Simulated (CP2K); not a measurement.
## Inner-shell spectrum of 3-cyanopyridine

Aim: the absorption lines of gas-phase 3-cyanopyridine (N K edge), atom by atom, and how they depend on functional, basis and the core-level correction.

Main program and level: CP2K 2026.2; linear-response TDDFT with core-valence separation, all-electron GAPW.

## 1. The structure

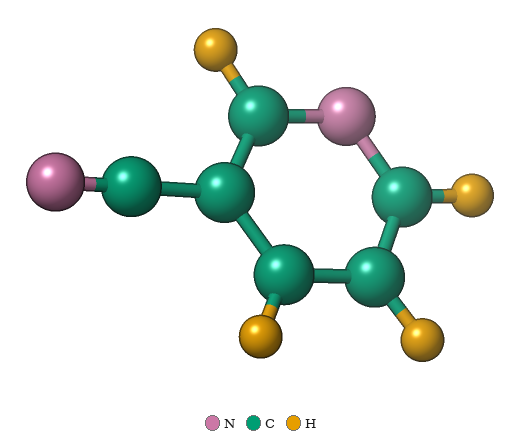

Start, viewed tilted; nitrogen pink, carbon teal, hydrogen orange.

Bond lengths: N1–C2 1.160 Å, C2–C3 1.428 Å, C3–C4 1.395 Å, C4–C5 1.394 Å, C5–C6 1.386 Å, C6–N7 1.351 Å, C3–C8 1.387 Å, N7–C8 1.355 Å, C4–H9 1.088 Å, C5–H10 1.085 Å, C6–H11 1.087 Å, C8–H12 1.088 Å. Angles: N1–C2–C3 179.9°, C2–C3–C4 121.4°, C2–C3–C8 120.6°, C4–C3–C8 118.0°, C3–C4–C5 119.4°, C3–C4–H9 120.8°, C5–C4–H9 119.8°, C4–C5–C6 118.3°, C4–C5–H10 121.1°, C6–C5–H10 120.6°, C5–C6–N7 123.6°, C5–C6–H11 121.1°, N7–C6–H11 115.3°, C6–N7–C8 116.8°.

## 2. Relaxing the start structure

The start structure is a rough guess, built from the bonding pattern.

run.inp reads:

```
&GLOBAL
  PROJECT mol
  RUN_TYPE GEO_OPT
  PRINT_LEVEL LOW
  PREFERRED_DIAG_LIBRARY SCALAPACK
&END GLOBAL
&MOTION
  &GEO_OPT
    OPTIMIZER BFGS
    MAX_ITER 60
    MAX_FORCE 6.0E-4
    MAX_DR 6.0E-3
    RMS_DR 3.0E-3
  &END GEO_OPT
&END MOTION
&FORCE_EVAL
  &DFT
    BASIS_SET_FILE_NAME BASIS_MOLOPT_UZH
    POTENTIAL_FILE_NAME POTENTIAL_UZH
    CHARGE 0
    &MGRID
      CUTOFF 320
      REL_CUTOFF 40
    &END MGRID
    &SCF
      EPS_SCF 1.0E-6
      MAX_SCF 60
    &END SCF
    &XC
      &XC_FUNCTIONAL PBE
      &END XC_FUNCTIONAL
    &END XC
  &END DFT
  &SUBSYS
    &CELL
      ABC 14 14 14
      PERIODIC XYZ
    &END CELL
    &TOPOLOGY
      &CENTER_COORDINATES
      &END CENTER_COORDINATES
    &END TOPOLOGY
    &COORD
      N     3.507700    0.394900   -0.047700
      C     2.360700    0.219300   -0.032900
      C     0.949200    0.006300   -0.014600
      C     0.053000    1.075100    0.016600
      C    -1.316700    0.818800    0.033600
      C    -1.739400   -0.501300    0.018700
      N    -0.896400   -1.557100   -0.011400
      C     0.429900   -1.280000   -0.027400
      H     0.411000    2.102100    0.027800
      H    -2.037900    1.628900    0.057900
      H    -2.796700   -0.752200    0.031000
      H     1.075600   -2.154800   -0.051600
    &END COORD
    &KIND N
      BASIS_SET TZV2P-MOLOPT-PBE-GTH-q5
      POTENTIAL GTH-PBE-q5
    &END KIND
    &KIND C
      BASIS_SET TZV2P-MOLOPT-PBE-GTH-q4
      POTENTIAL GTH-PBE-q4
    &END KIND
    &KIND H
      BASIS_SET TZV2P-MOLOPT-PBE-GTH-q1
      POTENTIAL GTH-PBE-q1
    &END KIND
  &END SUBSYS
&END FORCE_EVAL
```

The run is started by

```bash
$ OMP_NUM_THREADS=2 cp2k.psmp -i run.inp -o run.out
```

Numbers of over 12 decimals in the logs are rounded to 6 here.

Output:

```text
 [... set-up and first SCF ...]
    20 DIIS/Diag.  0.11E-05    1.6     0.00000054       -56.3509290453 -4.55E-13
  *** SCF run converged in    20 steps ***
  Electronic density on regular grids:        -38.0000000000        0.0000000000
  Core density on regular grids:               37.9999999973       -0.0000000027
  Total charge density on r-space grids:       -0.0000000026
  Total charge density g-space grids:          -0.0000000026
  Overlap energy of the core charge distribution:               8.91772e-06
[...]
Total charge density on r-space grids:       -0.0000000025
  Total charge density g-space grids:          -0.0000000025
  Overlap energy of the core charge distribution:               7.70775e-06
  Self energy of the core charge distribution:               -135.310536
  Core Hamiltonian energy:                                     41.270459
  Hartree energy:                                              54.464826
  Exchange-correlation energy:                                -16.777081
  Total energy:                                               -56.352324
 ENERGY| Total FORCE_EVAL ( QS ) energy [hartree]            -56.352324
```

The job ended after 6.9 min (2 threads of Arm Neoverse V2, shared host; peak memory 1.5 GiB; 11 min of CPU time).

The optimisation converged. Bond lengths (Å): N1–C2 1.167, C2–C3 1.429, C3–C4 1.405, C3–C8 1.411, C4–C5 1.391, C5–C6 1.398, C6–N7 1.346, N7–C8 1.338, C–H 1.089 to 1.092.

## 3. N K edge, PBEh(45%), aug-cc-pVDZ

One atom of each bonding pattern is excited: N1 (bonded to C) and N7 (bonded to 2 C).

run.inp reads:

```
&GLOBAL
  PROJECT mol
  RUN_TYPE ENERGY
  PRINT_LEVEL LOW
  PREFERRED_DIAG_LIBRARY SCALAPACK
&END GLOBAL
&FORCE_EVAL
  &DFT
    BASIS_SET_FILE_NAME EMSL_BASIS_SETS
    POTENTIAL_FILE_NAME POTENTIAL
    AUTO_BASIS RI_XAS MEDIUM
    CHARGE 0
    &MGRID
      CUTOFF 300
      REL_CUTOFF 50
      NGRIDS 5
    &END MGRID
    &QS
      METHOD GAPW
    &END QS
    &POISSON
      PERIODIC NONE
      PSOLVER WAVELET
    &END POISSON
    &SCF
      SCF_GUESS ATOMIC
      EPS_SCF 1.0E-07
      MAX_SCF 60
    &END SCF
    &XC
      &XC_FUNCTIONAL
        &HYB_GGA_XC_PBEH
          _BETA 0.45
        &END HYB_GGA_XC_PBEH
      &END XC_FUNCTIONAL
      &HF
        FRACTION 0.45
        &MEMORY
          MAX_MEMORY 6000
        &END MEMORY
      &END HF
    &END XC
    &XAS_TDP
      &DONOR_STATES
        DEFINE_EXCITED BY_INDEX
        ATOM_LIST 1 7
        STATE_TYPES 1s 1s
        N_SEARCH 8
        LOCALIZE
      &END DONOR_STATES
      TAMM_DANCOFF T
      N_EXCITED 30
      GRID N 150 200
      &KERNEL
        RI_REGION 3
        &XC_FUNCTIONAL
          &HYB_GGA_XC_PBEH
            _BETA 0.45
          &END HYB_GGA_XC_PBEH
        &END XC_FUNCTIONAL
        &EXACT_EXCHANGE
          FRACTION 0.45
        &END EXACT_EXCHANGE
      &END KERNEL
    &END XAS_TDP
    &LOCALIZE
    &END LOCALIZE
  &END DFT
  &SUBSYS
    &CELL
      ABC 15 15 15
      PERIODIC NONE
    &END CELL
    &TOPOLOGY
      &CENTER_COORDINATES
      &END CENTER_COORDINATES
    &END TOPOLOGY
    &COORD
      N     3.506115    0.439099   -0.080547
      C     2.353562    0.257720   -0.050741
      C     0.943872    0.026522   -0.018018
      C     0.031349    1.094964    0.009731
      C    -1.328434    0.801108    0.037789
      C    -1.729194   -0.538571    0.033843
      N    -0.869951   -1.574584    0.006338
      C     0.437183   -1.289955   -0.017783
      H     0.390711    2.122905    0.006500
      H    -2.071390    1.597138    0.060711
      H    -2.789626   -0.799221    0.053422
      H     1.125804   -2.137125   -0.041245
    &END COORD
    &KIND N
      BASIS_SET aug-cc-pVDZ
      POTENTIAL ALL
    &END KIND
    &KIND C
      BASIS_SET aug-cc-pVDZ
      POTENTIAL ALL
    &END KIND
    &KIND H
      BASIS_SET aug-cc-pVDZ
      POTENTIAL ALL
    &END KIND
  &END SUBSYS
&END FORCE_EVAL
```

Output:

```text
[banner, memory and clock lines left out]
 [... set-up lines ...]
 [... banner ...]
 TOTAL NUMBERS AND MAXIMUM NUMBERS
  Total number of            - Atomic kinds:                                   3
                             - Atoms:                                         12
                             - Shell sets:                                    84
                             - Shells:                                        92
                             - Primitive Cartesian functions:                164
                             - Cartesian basis functions:                    236
                             - Spherical basis functions:                    220
  Maximum angular momentum of the orbital basis functions:                     2
 SCF PARAMETERS         Density guess:                                    ATOMIC
                        max_scf:                                              60
                        max_scf_history:                                       0
                        max_diis:                                              4
                        eps_scf:                                        1.00E-07
                        eps_scf_history:                                0.00E+00
                        eps_diis:                                       1.00E-01
                        eps_eigval:                                     1.00E-05
                        level_shift [a.u.]:                             0.000000
                        Mixing method:                           DIRECT_P_MIXING
                        No outer SCF
 Extrapolation method: initial_guess
 Number of electrons:                                                         54
 Number of occupied orbitals:                                                 27
 Number of molecular orbitals:                                                27
 Number of orbital functions:                                                220
 Number of independent orbital functions:                                    220
 SCF WAVEFUNCTION OPTIMIZATION
  Step     Update method      Time    Convergence         Total energy    Change
     1 P_Mix/Diag. 0.40E+00   20.3     2.58267619      -342.5400688439 -3.43E+02
     2 P_Mix/Diag. 0.40E+00    4.4     1.83551901      -341.3177173495  1.22E+00
     3 P_Mix/Diag. 0.40E+00    4.4     0.84153280      -340.7596368304  5.58E-01
     4 P_Mix/Diag. 0.40E+00    4.3     0.50639409      -340.4904708989  2.69E-01
     5 P_Mix/Diag. 0.40E+00    4.3     0.27256196      -340.3533510687  1.37E-01
     6 P_Mix/Diag. 0.40E+00    4.3     0.15420774      -340.2801350211  7.32E-02
     7 P_Mix/Diag. 0.40E+00    4.3     0.09805036      -340.2395800153  4.06E-02
     8 DIIS/Diag.  0.29E-02    4.3     0.09649444      -340.2165106764  2.31E-02
     9 DIIS/Diag.  0.40E-03    4.2     0.00143227      -340.1838325532  3.27E-02
    10 DIIS/Diag.  0.22E-03    4.3     0.00145833      -340.1838328883 -3.35E-07
    11 DIIS/Diag.  0.20E-03    4.3     0.00028003      -340.1838329436 -5.52E-08
    12 DIIS/Diag.  0.11E-03    4.5     0.00021500      -340.1838329667 -2.31E-08
    13 DIIS/Diag.  0.25E-04    4.3     0.00001757      -340.1838329704 -3.79E-09
    14 DIIS/Diag.  0.31E-05    4.2     0.00000363      -340.1838329707 -2.09E-10
    15 DIIS/Diag.  0.16E-05    4.2     0.00000253      -340.1838329707 -7.33E-12
    16 DIIS/Diag.  0.54E-06    4.2     0.00000090      -340.1838329707 -3.58E-12
    17 DIIS/Diag.  0.58E-06    4.2     0.00000107      -340.1838329707  5.68E-14
    18 DIIS/Diag.  0.58E-06    4.3     0.00000073      -340.1838329707 -5.12E-13
    19 DIIS/Diag.  0.17E-06    4.3     0.00000012      -340.1838329707  0.00E+00
    20 DIIS/Diag.  0.40E-07    4.4     0.00000003      -340.1838329707  1.14E-13
  *** SCF run converged in    20 steps ***
  Electronic density on regular grids:        -39.1071340590       14.8928659410
  Core density on regular grids:               54.0000000000       -0.0000000000
  Hard and soft densities (Lebedev):         -292.6086809924     -277.7158145849
  Total Rho_soft + Rho1_hard - Rho1_soft      -54.0000004666
  Total charge density (r-space):              -0.0000004666
  Total Rho_soft + Rho0_soft (g-space):        -0.0000005369
  Overlap energy of the core charge distribution:               3.06631e-05
  Self energy of the core charge distribution:               -275.917529
  Core Hamiltonian energy:                                    -57.318408
  Hartree energy:                                             106.979650
  Exchange-correlation energy:                                -10.328940
  Hartree-Fock Exchange energy:                               -20.529922
  GAPW| Exc from hard and soft atomic rho1:                   -16.501432
  GAPW| local Eh = 1 center integrals:                        -66.567283
  Total energy:                                              -340.183833
  !===========================================================================!
  !                              XAS TDP                                      !
  !    Starting TDDFPT driven X-rays absorption spectroscopy calculations     !
  !===========================================================================!
  # Create and initialize the XAS_TDP environment
 LOCALIZE| The spread relative to a set of orbitals is computed
 LOCALIZE| Orbitals to be localized: Those with index between          1 and        8
 LOCALIZE| Spread defined by the Berry phase operator
 LOCALIZE| Optimal unitary transformation generated by Jacobi algorithm
  XAS_TDP| Reference calculation: Restricted Closed-Shell Kohn-Sham
  XAS_TDP| Tamm-Dancoff Approximation (TDA): On
  XAS_TDP| Transition Dipole Representation: VELOCITY
  XAS_TDP| EPS_PGF_XAS: 1.0E-05 (= EPS_PGF_ORB)
  XAS_TDP| EPS_FILTER: 1.0E-10
  XAS_TDP| Radial Grid(s) Info: Kind,  na,  nr
                                   N, 150, 200
  XAS_TDP| RI Region's Radius:  3.00 Ang
  XAS_TDP| XC Kernel Functional(s) used for the kernel:
 [... set-up lines ...]
  XAS_TDP| Exact Exchange Kernel: Yes
  EXACT_EXCHANGE| Scale: 0.450
  EXACT_EXCHANGE| Potential : Coulomb
  EXACT_EXCHANGE| EPS_SCREENING: 1.0E-08
  XAS_TDP| Overlap matrix occupation:  1.00
  # Localizing core orbitals for better identification
    Spread Functional     sum_in -w_i ln(|z_in|^2)    sum_in w_i(1-|z_in|^2)
                          sum_in w_i(1-|z_in|^2)/n
    Initial Spread (Berry) :                 0.8613006281        0.8604510572
                                             0.1075563821
    Localization by iterative Jacobi rotation
    Localization  for spin   1 converged in      2 iterations
    Spread Functional     sum_in -w_i ln(|z_in|^2)    sum_in w_i(1-|z_in|^2)
                          sum_in w_i(1-|z_in|^2)/n
    Total Spread (Berry) :                   0.7325194685        0.7319611388
                                             0.0914951423
  # Diagonalize localized MOs wrt the KS matrix in the subspace of each excited
    atom for better donor state identification.
  # Assign the relevant subset of the    8  lowest energy MOs to excited atoms
                    Associated    Associated        Distance to   MO spread (Ang^2)
  Spin  MO index    atom index     atom kind    MO center (Ang)   -w_i ln(|z_ij|^2)
     1         1             7             N          1.848E-04           1.985E-02
     1         2             1             N          2.242E-04           1.984E-02
  # Integrating the xc kernel on the atomic grids ...
      Excited atom, natoms in RI_REGION:
                 1                    3
                 7                    8
  # Computing the RI 3-center Coulomb integrals ...
  # Computing the RI 3-center Exchange integrals for batch    1(/   1) of 2 atoms of kind: N
  # Start of calculations for donor state of type 1s for atom   1 of kind N
    The following localized MO(s) have been associated with the donor state(s)
    based on the overlap with the components of a minimal STO basis:
                                             Spin   MO index     overlap(sum)
                                                1          2          0.99268
    The next best overlap for spin 1 is 0.00000 for MO with index    1
    Mulliken population analysis retricted to the associated MO(s) yields:
                                                  Spin  MO index     charge
                                                     1         2      0.993
    Calculations done:
    First singlet XAS excitation energy (eV):                395.179244
  # Start of calculations for donor state of type 1s for atom   7 of kind N
    The following localized MO(s) have been associated with the donor state(s)
    based on the overlap with the components of a minimal STO basis:
                                             Spin   MO index     overlap(sum)
                                                1          1          0.99184
    The next best overlap for spin 1 is 0.00000 for MO with index    1
    Mulliken population analysis retricted to the associated MO(s) yields:
                                                  Spin  MO index     charge
                                                     1         1      0.992
    Calculations done:
    First singlet XAS excitation energy (eV):                394.819139
  !===========================================================================!
  !     End of TDDFPT driven X-rays absorption spectroscopy calculations      !
  !===========================================================================!
 ENERGY| Total FORCE_EVAL ( QS ) energy [hartree]           -340.183833
```

The job ended after 1.9 min (2 threads; peak memory 2.9 GiB; 3.2 min of CPU time).

220 basis functions. The leading line of an atom is its first one with 35 % of the strongest within 2.5 eV of its lowest line over the strength cut. The first lines with a strength over 0.0015, states within 0.01 eV together:

| atom | energy (eV) | states | strength, one atom |
| --- | --- | --- | --- |
| N1 (bonded to C) | 395.18 | 1 | 0.0464 |
|  | 395.64 | 1 | 0.0565 |
|  | 399.83 | 1 | 0.0087 |
|  | 401.58 | 1 | 0.0082 |
|  | 402.02 | 1 | 0.0019 |
|  | 403.00 | 1 | 0.0015 |
|  | 403.69 | 1 | 0.0027 |
| N7 (bonded to 2 C) | 394.82 | 1 | 0.0517 |
|  | 400.49 | 1 | 0.0019 |
|  | 400.66 | 1 | 0.0030 |
|  | 400.71 | 1 | 0.0060 |
|  | 401.32 | 1 | 0.0024 |
|  | 402.48 | 1 | 0.0032 |
|  | 402.78 | 1 | 0.0031 |

On this uncorrected scale the thresholds (GW2X ionisation energy less its shift, from the run below) lie at N1 401.0 and N7 401.4 eV; lines above them are discretised continuum.

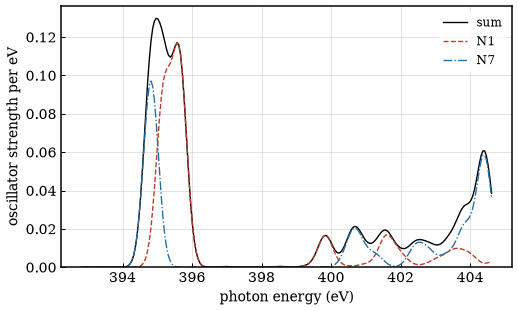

The N K spectrum of all atoms, Gaussian full width 0.5 eV.

(Continued in part 2 of 2.)

[Banner, clock and machine lines of the logs are left out without a mark of their own.]

[Logs are printed without paths, hosts, clocks, repeated set-up lines and the standing remarks that a program may print on its own settings, such as how far it seeks lower states.]

[Hosts, paths, dates, database ids (printed as entryN), source tags and the programs' standing remarks are cut or masked in the printed files.]
